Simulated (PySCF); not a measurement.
**C₅H₆BrF: runs on many settings**

Aim: see how C₅H₆BrF (`FC/C=C1/C[C@@H]1Br`) answers to the choice of functional, basis, grid and SCF options.

Programs: PySCF 2.14.0, with density-fitted response routines of our own. Each step states its level of theory. These are calculated values for one molecule, in the gas phase or a continuum, unless marked as measured. Atoms are numbered from 0 throughout.

### 1 The starting structure

13 atoms, charge 0, multiplicity 1; geometry from: GFN2-xTB.

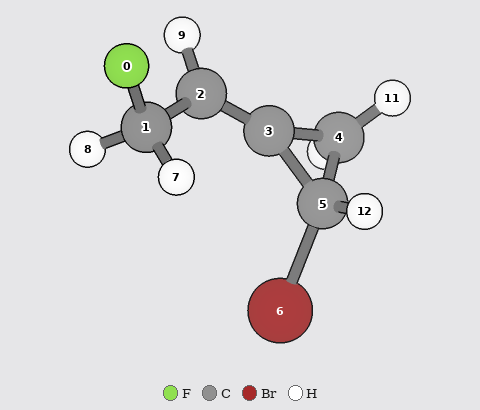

As it starts; fluorine green, carbon grey, bromine red, hydrogen white, atoms numbered.

### 2 Nuclear shieldings: PBE0/pcSseg-1

What the job is given:

```
{"job": {"kind": "nmr", "xc": "PBE0", "basis": "pcSseg-1"}, "charge": 0, "multiplicity": 1}
F      2.942106     0.334461     0.941265
C      1.996066     0.278395    -0.054937
C      0.865678    -0.615729     0.352100
C     -0.395497    -0.286203     0.217561
C     -1.817182    -0.636695     0.278189
C     -1.358734     0.696555    -0.269242
Br    -1.483941     1.025608    -2.178337
H      1.662736     1.303522    -0.243050
H      2.504391    -0.119395    -0.942688
H      1.152009    -1.564311     0.785105
H     -2.188847    -1.379870    -0.414369
H     -2.324177    -0.643126     1.233459
H     -1.558995     1.607276     0.277217
```

With the program's defaults for keys left out, this is: GIAO PBE0/pcSseg-1 NMR shielding, non-relativistic, gas phase.

Run with:

```console
$ OMP_NUM_THREADS=1 python probes_run.py task.json out
```

One launch serves the whole session: the jobs run in the order shown.

Standard output:

```text
coarse grid: 53368 points
cycle   1  E = -2867.0811101497  dE = -1.911e-01  |g| = 8.225e-01  |ddm| = 3.407e+00
cycle   2  E = -2867.0639957855  dE =  1.711e-02  |g| = 7.101e-01  |ddm| = 9.036e-01
cycle   3  E = -2867.1255971552  dE = -6.160e-02  |g| = 2.056e-01  |ddm| = 6.679e-01
cycle   4  E = -2867.1318123238  dE = -6.215e-03  |g| = 3.728e-02  |ddm| = 1.651e-01
cycle   5  E = -2867.1319762528  dE = -1.639e-04  |g| = 1.005e-02  |ddm| = 4.002e-02
cycle   6  E = -2867.1320017421  dE = -2.549e-05  |g| = 2.770e-03  |ddm| = 1.473e-02
cycle   7  E = -2867.1320032911  dE = -1.549e-06  |g| = 1.264e-03  |ddm| = 3.284e-03
final grid: 112952 points
cycle   8  E = -2867.1319922622  dE =  7.828e-07  |g| = 2.198e-03  |ddm| = 3.552e-03
cycle   9  E = -2867.1319894804  dE =  2.782e-06  |g| = 3.983e-03  |ddm| = 5.333e-03
cycle  10  E = -2867.1319934703  dE = -3.990e-06  |g| = 2.318e-04  |ddm| = 3.384e-03
cycle  11  E = -2867.1319934835  dE = -1.329e-08  |g| = 1.692e-05  |ddm| = 2.760e-04
cycle  12  E = -2867.1319934836  dE = -4.411e-11  |g| = 6.649e-06  |ddm| = 2.835e-05
converged SCF energy = -2867.1319934836

GIAO shielding tensors (ppm)
atom      isotropic    diamagn.    paramagn.     s11        s22        s33       span
  0 F      417.142     468.904     -51.762    384.731    408.675    458.019     73.288
  1 C      100.300     244.096    -143.796     68.843     81.385    150.672     81.829
  2 C       55.884     254.006    -198.122    -42.897     59.761    150.788    193.685
  3 C       53.541     256.961    -203.420    -34.870      9.686    185.806    220.676
  4 C      168.964     253.068     -84.104    134.327    162.354    210.211     75.883
  5 C      156.007     248.510     -92.503    115.143    137.668    215.210    100.066
  6 Br    2106.244    3121.991   -1015.747   1549.191   1730.675   3038.865   1489.674
  7 H       26.217      29.443      -3.226     21.199     25.840     31.612     10.414
  8 H       26.122      27.973      -1.850     22.008     27.543     28.816      6.808
  9 H       25.060      30.412      -5.352     22.634     24.597     27.950      5.315
 10 H       30.225      29.929       0.296     24.770     28.615     37.290     12.520
 11 H       29.863      29.741       0.121     24.784     25.688     39.116     14.331
 12 H       28.112      29.333      -1.221     20.886     25.964     37.486     16.600
```

It took 21 s on 1 thread of Arm Neoverse V1, shared host; peak memory 0.87 GiB.

Shifts follow as δ = σ(reference) − σ, with reference shieldings (ppm) from runs at the same level and on the same kind of geometry: ¹H TMS 31.72, ¹³C TMS 186.9, ¹⁹F CFCl3 170.9, ⁷⁹Br HBr 2622. The references are single molecules in the gas phase, so shifts against H2O, NH3, PH3, H3PO4 or CFCl3 are not on the usual liquid scales and can be off by tens of ppm.

```tsv
atoms	environment	σ (ppm)	δ (ppm)	δ scaled to CDCl3
C3	fully substituted alkene carbon	53.5	133.4	128.3
C2	alkene CH	55.9	131.0	126.0
C1	allylic sp3 CH2 bonded to F	100.3	86.6	82.6
C5	three-membered-ring carbon bearing a halogen	156.0	30.9	13.4
C4	three-membered-ring carbon	169.0	18.0	15.6
H9	hydrogen on an alkene CH	25.06	6.66	6.38
H8	hydrogen on an allylic sp3 CH2 bonded to F	26.12	5.59	5.38
H7	hydrogen on an allylic sp3 CH2 bonded to F	26.22	5.50	5.29
H12	hydrogen on a three-membered-ring carbon bearing a halogen	28.11	3.60	3.50
H11	hydrogen on a three-membered-ring carbon	29.86	1.85	1.85
H10	hydrogen on a three-membered-ring carbon	30.23	1.49	1.51
F0	fluorine on an sp3 carbon	417.1	-246.2	–
Br6	bromine bonded to C	2106	516	–
```

The scaled column applies a straight-line fit of computed shieldings to shifts measured in CDCl3, with any fitted terms for Cl, Br or S neighbours; 19F shifts take a fit of their own (root-mean-square error 0.16 ppm for H, 1.9 ppm for C).

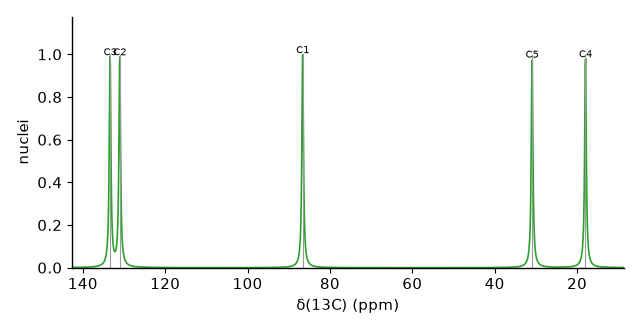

¹³C lines at the computed shifts, without couplings. Lines are broadened to a width of 0.46 ppm (Lorentzian).

Charges from the same density, by scheme (e):

```tsv
atoms	Mulliken	IAO	Hirshfeld	ESP fit
F0	-0.34	-0.33	-0.13	-0.25
C1	0.23	0.04	0.03	0.18
C2	-0.20	-0.16	-0.05	-0.19
C3	-0.08	0.00	-0.01	0.07
C4	-0.09	-0.29	-0.09	-0.33
C5	-0.24	-0.19	-0.03	-0.30
Br6	-0.11	-0.05	-0.05	-0.07
```

IAO charges:

F0 -0.33; C1 0.04; C2 -0.16; C3 0.00; C4 -0.29; C5 -0.19; Br6 -0.05; H7 0.15; H8 0.15; H9 0.16; H10 0.17; H11 0.17; H12 0.18

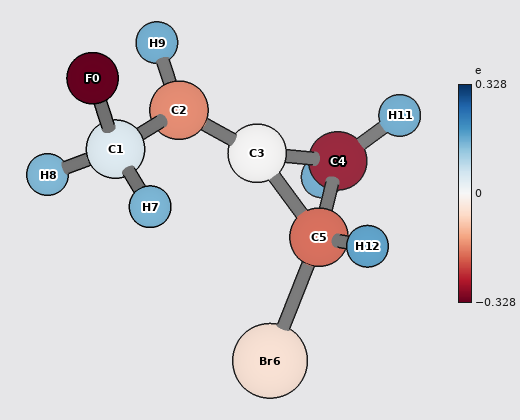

IAO charges, as colours on the atoms.

Mayer bond orders: F0–C1 0.87, C1–C2 1.05, C2–C3 1.86, C3–C4 0.95, C4–C5 0.92, C5–Br6 1.01, C5–C3 0.89.

Ring of atoms C3, C4, C5: NICS(0) -30.7, NICS(1) -7.6, NICS(1)zz -17.6 ppm (means of both faces). The ring holds saturated atoms, so no π current runs round it: these values come from its σ bonds, any local π bonds and neighbouring rings, and say nothing of aromaticity.

In rings of three or four atoms NICS is ruled by the nearby σ bonds, so it says little on aromaticity.

### 3 TDDFT and polarisability: PBE0/def2-SVPD

Same as in step 2 but for these lines:

```diff
@@ -1,2 +1,2 @@
-{"job": {"kind": "nmr", "xc": "PBE0", "basis": "pcSseg-1"}, "charge": 0, "multiplicity": 1}
+{"job": {"kind": "uv", "xc": "PBE0", "basis": "def2-SVPD", "nstates": 6, "ntriplets": 2}, "charge": 0, "multiplicity": 1}
 F      2.942106     0.334461     0.941265
```

Method: TDDFT PBE0/def2-SVPD, vertical, gas phase, core orbitals frozen in the response.

Standard output:

```text
coarse grid: 53368 points
cycle   1  E = -2866.8947470329  dE = -1.092e-01  |g| = 4.469e-01  |ddm| = 6.750e+00
cycle   2  E = -2866.8723254011  dE =  2.242e-02  |g| = 5.971e-01  |ddm| = 1.577e+00
cycle   3  E = -2866.9336065919  dE = -6.128e-02  |g| = 6.372e-02  |ddm| = 7.286e-01
cycle   4  E = -2866.9342568287  dE = -6.502e-04  |g| = 2.358e-02  |ddm| = 1.496e-01
cycle   5  E = -2866.9343826620  dE = -1.258e-04  |g| = 8.545e-03  |ddm| = 6.565e-02
cycle   6  E = -2866.9344001599  dE = -1.750e-05  |g| = 3.510e-03  |ddm| = 2.254e-02
cycle   7  E = -2866.9344030012  dE = -2.841e-06  |g| = 5.930e-04  |ddm| = 6.191e-03
final grid: 112952 points
cycle   8  E = -2866.9343961014  dE =  6.211e-08  |g| = 8.880e-04  |ddm| = 1.056e-02
cycle   9  E = -2866.9343957315  dE =  3.699e-07  |g| = 1.485e-03  |ddm| = 4.870e-03
cycle  10  E = -2866.9343963039  dE = -5.724e-07  |g| = 1.524e-04  |ddm| = 2.921e-03
cycle  11  E = -2866.9343963097  dE = -5.801e-09  |g| = 1.402e-05  |ddm| = 3.294e-04
cycle  12  E = -2866.9343963098  dE = -4.911e-11  |g| = 4.589e-06  |ddm| = 4.571e-05
converged SCF energy = -2866.9343963098

Static polarisability (au): isotropic 83.311, principal 63.282 82.277 104.374

Singlet excitations
state   eV       nm        f      main configurations
  1   5.1015    243.0   0.01886   H->L 0.81, H-2->L 0.14
  2   5.4294    228.4   0.00257   H-1->L 0.91
  3   6.1013    203.2   0.22715   H-2->L 0.74, H->L 0.14
  4   6.4941    190.9   0.04031   H-3->L 0.85
  5   6.8041    182.2   0.02189   H->L+1 0.79, H-2->L+1 0.09
  6   7.2339    171.4   0.00088   H-1->L+1 0.84

Triplet excitations (Tamm-Dancoff, eV): 3.9870 4.6802
```

Run time: 33 s. Hardware: 1 thread of Arm Neoverse V1, shared host; peak memory 0.87 GiB.

The orbitals next to the gap, with their largest atomic shares:

```tsv
orbital	eV	atoms
HOMO−3	-9.30	Br6 22 %, C4 16 %, C3 14 %
HOMO−2	-8.22	Br6 29 %, C3 23 %, C2 20 %
HOMO−1	-8.16	Br6 67 %, C5 10 %, C4 6 %
HOMO	-7.73	Br6 49 %, C3 16 %, C2 14 %
LUMO	-1.32	Br6 28 %, C2 18 %, C3 16 %
LUMO+1	0.32	Br6 33 %, C5 16 %, H12 13 %
LUMO+2	0.80	Br6 36 %, C4 13 %, C2 9 %
```

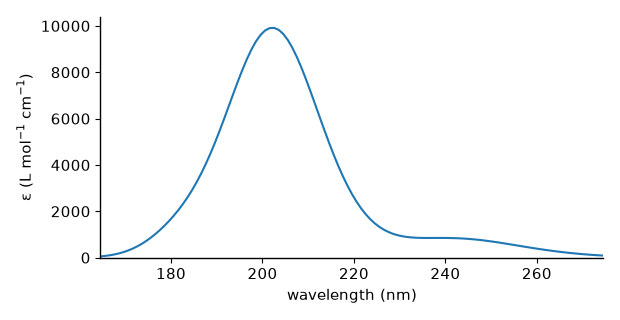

Absorption spectrum: each of the 6 states is a Gaussian band of 0.4 eV half-width at 1/e. Beyond the last state computed it falls off for lack of states.

Ground-state properties from the same run:

```tsv
property	computed
dipole moment (D)	1.62
polarisability (Å³)	12.35
HOMO–LUMO gap (eV)	6.41
−ε(HOMO) (eV)	7.73
```

### 4 NMR shieldings: CAM-B3LYP/pcSseg-1

Same as in step 3 but for these lines:

```diff
@@ -1,2 +1,2 @@
-{"job": {"kind": "uv", "xc": "PBE0", "basis": "def2-SVPD", "nstates": 6, "ntriplets": 2}, "charge": 0, "multiplicity": 1}
+{"job": {"kind": "nmr", "xc": "CAM-B3LYP", "basis": "pcSseg-1", "pop": false, "scf": {"level_shift": 0.2}}, "charge": 0, "multiplicity": 1}
 F      2.942106     0.334461     0.941265
```

Level: GIAO CAM-B3LYP/pcSseg-1 NMR shielding, non-relativistic, gas phase.

Standard output:

```text
final grid: 112952 points
cycle   1  E = -2867.6466367236  dE =  3.427e-02  |g| = 9.186e-01  |ddm| = 3.301e+00
cycle   2  E = -2867.7003393775  dE = -5.370e-02  |g| = 6.305e-01  |ddm| = 9.047e-01
cycle   3  E = -2867.7539700131  dE = -5.363e-02  |g| = 7.735e-02  |ddm| = 3.451e-01
cycle   4  E = -2867.7549644437  dE = -9.944e-04  |g| = 2.862e-02  |ddm| = 8.643e-02
cycle   5  E = -2867.7551893499  dE = -2.249e-04  |g| = 8.420e-03  |ddm| = 3.868e-02
cycle   6  E = -2867.7552214052  dE = -3.206e-05  |g| = 3.005e-03  |ddm| = 1.878e-02
cycle   7  E = -2867.7552273166  dE = -5.911e-06  |g| = 1.158e-03  |ddm| = 8.972e-03
cycle   8  E = -2867.7552284194  dE = -1.103e-06  |g| = 4.673e-04  |ddm| = 4.457e-03
cycle   9  E = -2867.7552286190  dE = -1.996e-07  |g| = 1.812e-04  |ddm| = 1.879e-03
cycle  10  E = -2867.7552286523  dE = -3.336e-08  |g| = 6.874e-05  |ddm| = 7.071e-04
cycle  11  E = -2867.7552286582  dE = -5.871e-09  |g| = 3.269e-05  |ddm| = 2.964e-04
cycle  12  E = -2867.7552286593  dE = -1.070e-09  |g| = 1.399e-05  |ddm| = 1.142e-04
cycle  13  E = -2867.7552286595  dE = -2.351e-10  |g| = 5.272e-06  |ddm| = 5.257e-05
level shift removed, Fock matrix diagonalised once more
converged SCF energy = -2867.7552286595

GIAO shielding tensors (ppm)
atom      isotropic    diamagn.    paramagn.     s11        s22        s33       span
  0 F      420.706     469.573     -48.867    387.945    412.237    461.935     73.991
  1 C       97.162     243.331    -146.169     64.982     77.196    149.308     84.326
  2 C       52.679     254.206    -201.527    -49.548     58.851    148.734    198.282
  3 C       49.030     256.820    -207.790    -43.946      5.843    185.192    229.138
  4 C      167.966     253.067     -85.100    131.947    162.265    209.686     77.739
  5 C      156.136     248.645     -92.508    115.083    138.167    215.159    100.076
  6 Br    2088.193    3122.127   -1033.934   1509.014   1710.627   3044.938   1535.924
  7 H       26.275      29.659      -3.384     21.277     25.860     31.688     10.411
  8 H       26.187      28.041      -1.854     22.091     27.597     28.874      6.782
  9 H       25.226      30.480      -5.254     22.754     24.713     28.212      5.458
 10 H       30.364      30.100       0.264     24.943     28.739     37.410     12.467
 11 H       29.995      29.853       0.142     24.982     25.832     39.171     14.189
 12 H       28.327      29.548      -1.222     21.131     26.198     37.650     16.519
```

Wall time 30 s (1 thread of Arm Neoverse V1, shared host); peak memory 0.93 GiB.

This run: δ C3 136.1, C2 132.4, C1 87.9, C5 29.0, H9 6.55, H8 5.59 ppm.

### 5 NMR shieldings: B97-2/3-21G in chloroform

Same as in step 4 but for these lines:

```diff
@@ -1,2 +1,2 @@
-{"job": {"kind": "nmr", "xc": "CAM-B3LYP", "basis": "pcSseg-1", "pop": false, "scf": {"level_shift": 0.2}}, "charge": 0, "multiplicity": 1}
+{"job": {"kind": "nmr", "xc": "B97-2", "basis": "3-21G", "solvent": "chloroform", "pop": true, "scf": {"conv": 1e-06}}, "charge": 0, "multiplicity": 1}
 F      2.942106     0.334461     0.941265
```

With the program's defaults for keys left out, this is: GIAO B97-2/3-21G NMR shielding, non-relativistic, IEF-PCM chloroform.

Standard output:

```text
final grid: 112952 points
cycle   1  E = -2854.6084439617  dE = -1.768e+00  |g| = 5.003e-01  |ddm| = 3.815e+00
cycle   2  E = -2854.5930037512  dE =  1.544e-02  |g| = 6.176e-01  |ddm| = 1.159e+00
cycle   3  E = -2854.6558814429  dE = -6.288e-02  |g| = 4.481e-02  |ddm| = 6.203e-01
cycle   4  E = -2854.6563620589  dE = -4.806e-04  |g| = 1.209e-02  |ddm| = 8.378e-02
cycle   5  E = -2854.6563949064  dE = -3.285e-05  |g| = 4.895e-03  |ddm| = 2.562e-02
cycle   6  E = -2854.6564010743  dE = -6.168e-06  |g| = 1.166e-03  |ddm| = 7.505e-03
cycle   7  E = -2854.6564013907  dE = -3.163e-07  |g| = 3.944e-04  |ddm| = 1.651e-03
converged SCF energy = -2854.6564013907

GIAO shielding tensors (ppm)
atom      isotropic    diamagn.    paramagn.     s11        s22        s33       span
  0 F      443.712     464.349     -20.637    395.818    446.943    488.375     92.557
  1 C      133.390     245.197    -111.807    104.400    118.518    177.254     72.854
  2 C       98.733     251.446    -152.713     19.233    100.836    176.131    156.897
  3 C       95.189     252.598    -157.410     21.478     59.546    204.541    183.062
  4 C      191.274     253.396     -62.122    164.056    186.622    223.144     59.088
  5 C      183.159     251.183     -68.025    148.888    168.790    231.798     82.910
  6 Br    2298.843    3108.507    -809.664   1859.279   1982.316   3054.934   1195.655
  7 H       27.647      28.447      -0.801     22.143     28.298     32.499     10.357
  8 H       27.624      28.252      -0.628     22.991     29.207     30.673      7.681
  9 H       27.017      30.099      -3.082     24.980     26.978     29.092      4.112
 10 H       31.549      30.654       0.895     26.089     29.495     39.063     12.975
 11 H       30.961      30.748       0.213     25.808     26.538     40.538     14.730
 12 H       29.860      30.426      -0.565     22.346     27.675     39.560     17.214
```

It took 7.7 s on 1 thread of Arm Neoverse V1, shared host; peak memory 0.75 GiB.

This run: σ C3 95.2, C2 98.7, C1 133.4, C5 183.2, H9 27.02, H8 27.62 ppm.

[end of part 1 of 2]
